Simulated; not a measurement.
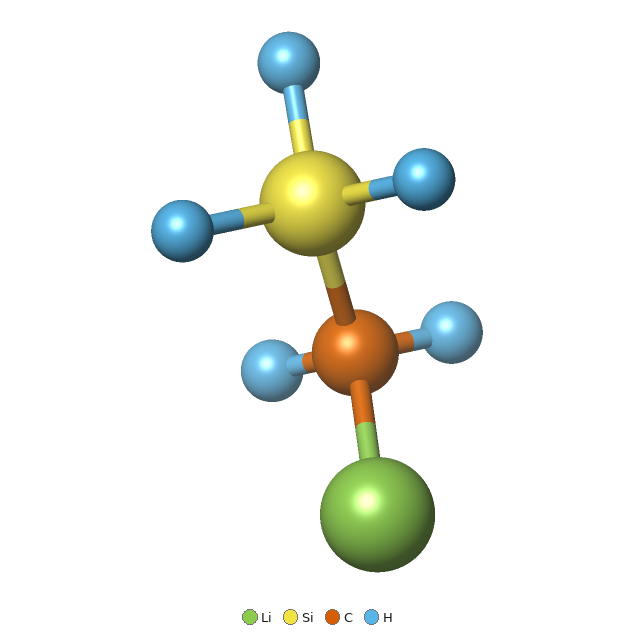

Every bond is drawn as one stick, whatever its order.

What does the picture show?

Formula CH5LiSi. The point group is Cs. Coordination: 1 Si tetrahedral; 1 C tetrahedral.

More results for the same structure follow; atom numbers are the same in all pictures, views and colours differ. The geometry was computed by an optimisation with PBE0-D4/def2-TZVP. No frequency run is at hand to confirm it as a minimum.

## Geometry

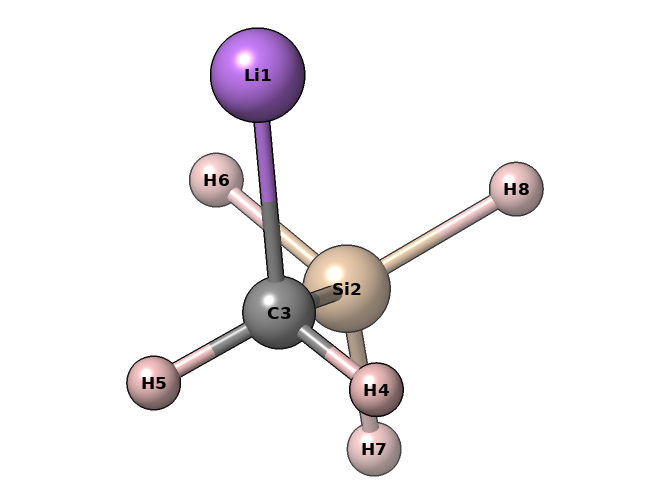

Si2 lies behind C3. The molecule seen a little off the C3–Si2 bond, C3 in front. Distant atoms are faded towards the background colour. No frequency run is at hand to confirm it as a minimum.

Question: What is the torsion angle Li1–C3–Si2–H6? The sign is positive where the front bond must turn clockwise to cover the back bond.

Answer: −58°, synclinal (gauche). The bonds about C3–Si2 are staggered.

## Electronic properties

No frequency run is at hand to confirm it as a minimum. Level of theory: RKS B3LYP-D4/def2-TZVPP.

Question: What is the dispersion correction?

Answer: −20.3 kJ/mol.

## Dipole moment

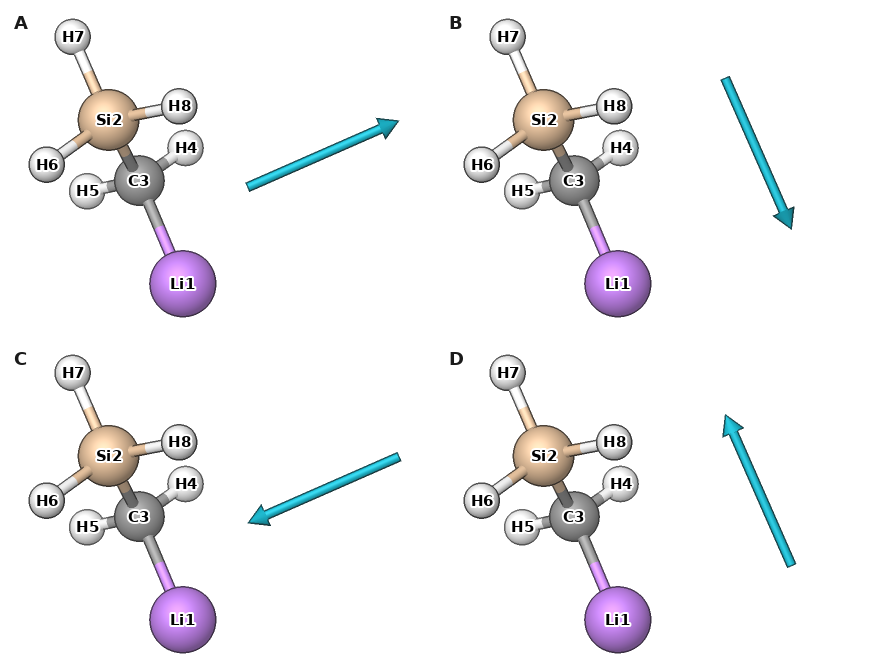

The same molecule four times, each with an arrow. No frequency run is at hand to confirm it as a minimum. Method: RKS PBE0-D4/def2-TZVP.

Question: Which arrow points along the dipole moment, from the negative to the positive end?

Answer: B. The dipole moment is 6.66 D; it points from the side of H7 to the side of Li1 (the outermost atoms at the two ends).

## Charges

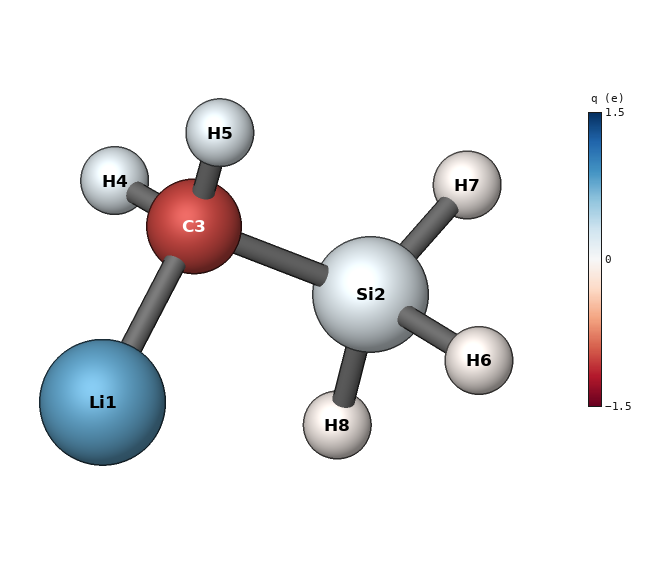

Atoms are coloured by their Mulliken charges. No frequency run is at hand to confirm it as a minimum. Method: RKS PBE0-D4/def2-TZVP.

Question: Which atom carries the highest charge (most positive or least negative)?

Answer: Li1 (0.78 e).

Question: And the lowest?

Answer: C3 (−1.00 e).

List the Mulliken charges.

| atom | value (e) |
| --- | --- |
| Li1 | 0.78 |
| Si2 | 0.14 |
| C3 | −1.00 |
| H4 | 0.15 |
| H5 | 0.15 |
| H6 | −0.07 |
| H7 | −0.07 |
| H8 | −0.07 |

Mulliken values depend strongly on the basis set and can even reverse the polarity of a bond.

Wall times with 8 atoms in the input: B3LYP-D4/def2-TZVPP, 1.6 s; PBE0-D4/def2-TZVP, 11 s. They ran on 2 threads of Arm Neoverse V2. Launch command: `dft run in.yaml --threads 2 --pin off --events-out ev --progress --plain --max-ram 4352MiB`. Each time covers all that its run computed. The hosts were shared with other jobs. The program was a development build.
